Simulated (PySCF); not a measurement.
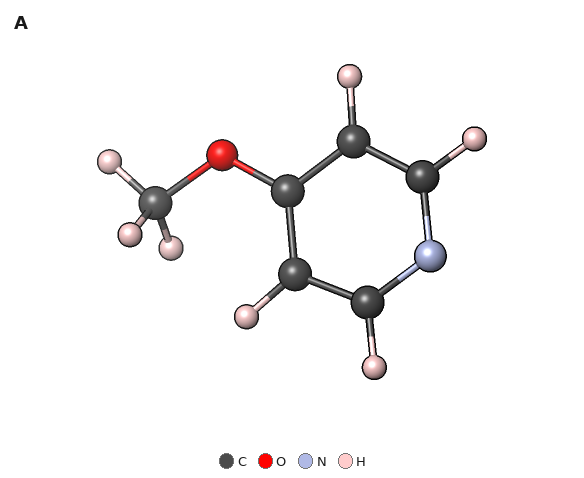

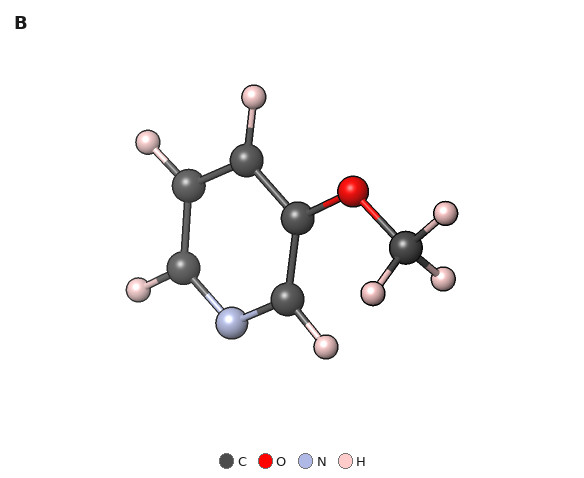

2 stationary structures of one formula. Geometries: PBE0-D3(BJ)/def2-SVP. Electronic energies: PBE0-D3(BJ)/def2-SVP (PySCF 2.14.0), without zero-point energy. No frequency run is at hand to confirm each as a minimum. Each is one conformer, not always the lowest.

Question: How are they related?

Answer: They are constitutional isomers of C6H7NO: A `COc1ccncc1`, B `COc1cccnc1`.

Question: Which structure is the most stable?

Answer: A is lowest; B lies 2.5 kcal/mol above it.

Of two timed runs behind this (PBE0-D3(BJ)/def2-SVP geometry optimisation; inputs of 15 atoms), the shorter took 50 s of wall time and the longer 57 s, on one thread (processor not recorded).
